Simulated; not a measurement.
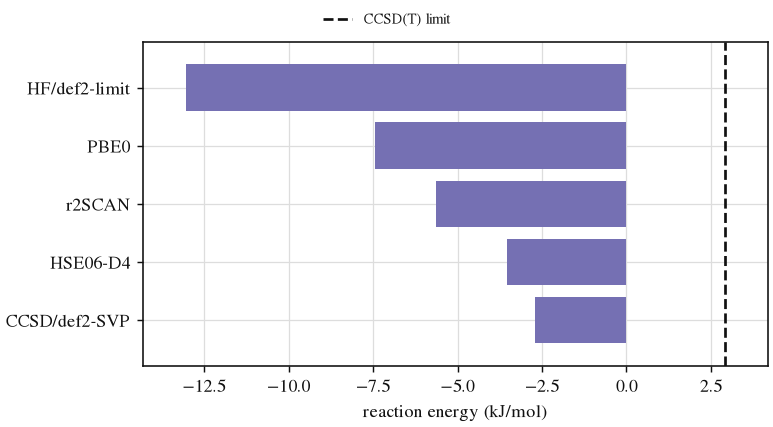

Electronic reaction energy of C₂H₆SeTe (CC([SeH])[TeH]) + CH₅N (CN) → CH₅NTe (NC[TeH]) + C₂H₆Se (CC[SeH]) (SMILES in brackets) at several levels (functionals in def2-TZVPP unless a basis is named), isolated molecules at PBE0-D4 triple-zeta geometries, minima by their frequencies, no zero-point or thermal terms. The line is frozen-core CCSD(T) at the basis limit (MP2 extrapolated from triple and quadruple zeta, plus CCSD(T) less MP2 in a smaller set). No dispersion term is added to PBE0 and r2SCAN. The distance of CCSD/def2-SVP to the limit includes basis error. Core potentials past Kr.

> What range do the values span, the line included?

From −13.0 kJ/mol (HF/def2-limit) to 2.9 kJ/mol (CCSD(T) limit).

> What do zero-point energy and temperature add?

Zero-point change 1.3 kJ/mol; at 298.15 K and 1 bar the CCSD(T) limit plus thermal terms gives an enthalpy of reaction of 3.4 and a free energy of 0.9 kJ/mol (harmonic PBE0-D4 modes, ideal gas).

Note: no scalar relativity up to krypton; outer-core shells are correlated without core-valence functions, which makes the correlated values less sure; spin-orbit coupling is left out, and with Te it can shift these values.
